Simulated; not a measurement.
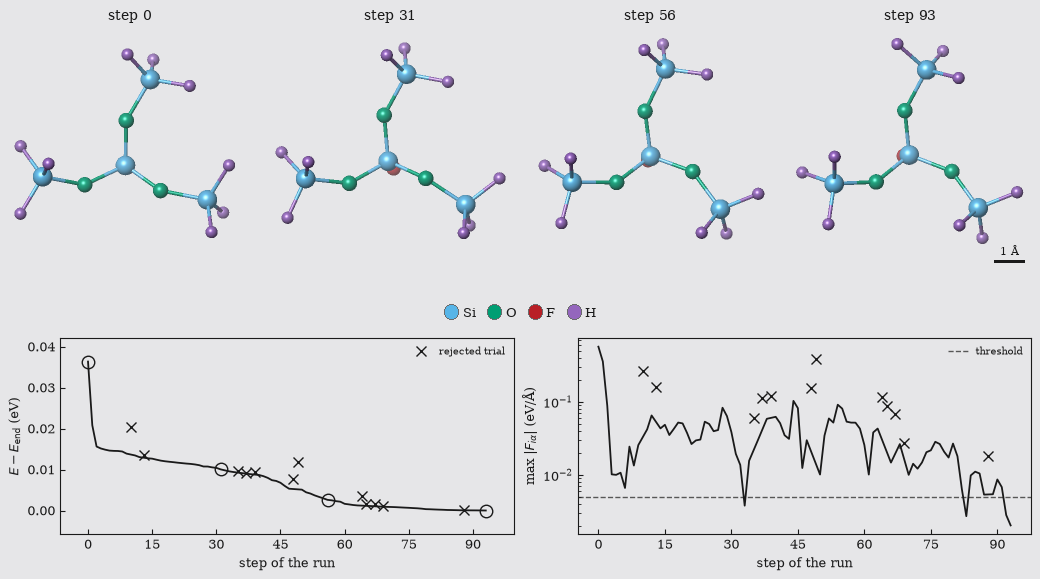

Frames of a relaxation of Si4H9O3F, marked on the history of the run. A ball-and-stick model, seen face on.

All numbers below come from an electronic-structure code, RKS PBE0-D4/def2-TZVP.

Input file:
```yaml
crystal:
  periodic: [false, false, false]
  atoms:
    - {symbol: Si, position_ang: [-0.447113, -0.599937, 0.379050]}
    - {symbol: O, position_ang: [0.180045, -1.170395, -0.979197]}
    - {symbol: Si, position_ang: [0.466967, -1.015466, -2.585864]}
    - {symbol: O, position_ang: [0.242778, 0.762278, 0.876890]}
    - {symbol: Si, position_ang: [0.712210, 2.300661, 0.548265]}
    - {symbol: O, position_ang: [-0.323144, -1.714555, 1.528992]}
    - {symbol: Si, position_ang: [0.218524, -2.019740, 3.045594]}
    - {symbol: F, position_ang: [-2.002368, -0.334119, 0.151534]}
    - {symbol: H, position_ang: [1.269723, -2.199036, -2.985032]}
    - {symbol: H, position_ang: [-0.802574, -1.016586, -3.352618]}
    - {symbol: H, position_ang: [1.244426, 0.213578, -2.874183]}
    - {symbol: H, position_ang: [1.433752, 2.378299, -0.744374]}
    - {symbol: H, position_ang: [-0.452089, 3.218502, 0.552527]}
    - {symbol: H, position_ang: [1.637465, 2.694750, 1.640964]}
    - {symbol: H, position_ang: [-0.448504, -1.119305, 4.019977]}
    - {symbol: H, position_ang: [1.687525, -1.814663, 3.114953]}
    - {symbol: H, position_ang: [-0.105985, -3.430025, 3.365348]}
basis:
  gaussian: {orbitals: def2-TZVP}
hamiltonian: {xc: pbe0, dispersion: d4}
relax: {f_tol: 0.005, max_steps: 200}
```

Run as
```bash
dft run in.yaml --threads 4 --pin off --events-out ev --progress --plain --max-ram 41984MiB --backend cuda --devices 0, --max-vram 37GiB
```

Describe the path.

Answer. The atom that moves furthest after the best rigid fit is H17 (1.16 Å). By element the largest moves are H 1.16 Å, O 0.90 Å, Si 0.47 Å, F 0.46 Å. Some distances before and after: Si1–F8 1.594 → 1.581 Å, Si1–O2 1.601 → 1.607 Å. Bond angles that change, for instance: O2–Si3–H9 106.4° → 109.9°, O2–Si3–H11 111.1° → 107.7°, O2–Si1–O4 113.4° → 110.7°. Among other motions, groups turn about Si1–O2 by about 160°, O2–Si3 by about 140°, Si1–O4 by about 30°. The energy falls by 0.036 eV in 81 accepted moves (93 points after the start). The largest force component goes from 0.57 to 0.0021 eV/Å. The line search rejected the trial steps at points 10, 13, 35, 37, 39, 48, 49, 64 and more of the run, counted from 0. The forces were under the threshold at step 33 (counted from 0), but the run went on from there. From step 0 to 31: H atoms move most (0.65 Å), energy −0.026 eV. From step 31 to 56: H9 moves most (0.75 Å), energy −0.007 eV. From step 56 to 93: H12 moves most (0.76 Å), energy −0.003 eV.

```csv
step,"E − E(0), eV","largest force component, eV/Å",note
0,0.0000,0.5684,
1,-0.0155,0.3566,
2,-0.0207,0.0887,
3,-0.0212,0.0103,
4,-0.0215,0.0101,
5,-0.0217,0.0108,
6,-0.0218,0.0067,
7,-0.0218,0.0245,
8,-0.0219,0.0135,
9,-0.0225,0.0257,
10,-0.0159,0.2659,rejected
14,-0.0236,0.0435,
19,-0.0245,0.0509,
23,-0.0249,0.0306,
27,-0.0256,0.0413,
32,-0.0266,0.0138,
36,-0.0272,0.0302,
41,-0.0280,0.0512,
45,-0.0296,0.0823,
49,-0.0245,0.3916,rejected
54,-0.0330,0.0916,
58,-0.0341,0.0521,
62,-0.0350,0.0383,
67,-0.0347,0.0675,rejected
71,-0.0355,0.0143,
76,-0.0358,0.0285,
80,-0.0361,0.0270,
84,-0.0362,0.0099,
89,-0.0363,0.0055,
93,-0.0364,0.0021,
```

Timing: the PBE0-D4/def2-TZVP relaxation behind this (17 atoms in its input) needed 4 min on one NVIDIA H100 GPU, with 4 threads of AMD EPYC 7R13. The host and GPU were shared with other jobs. The program was a development build.
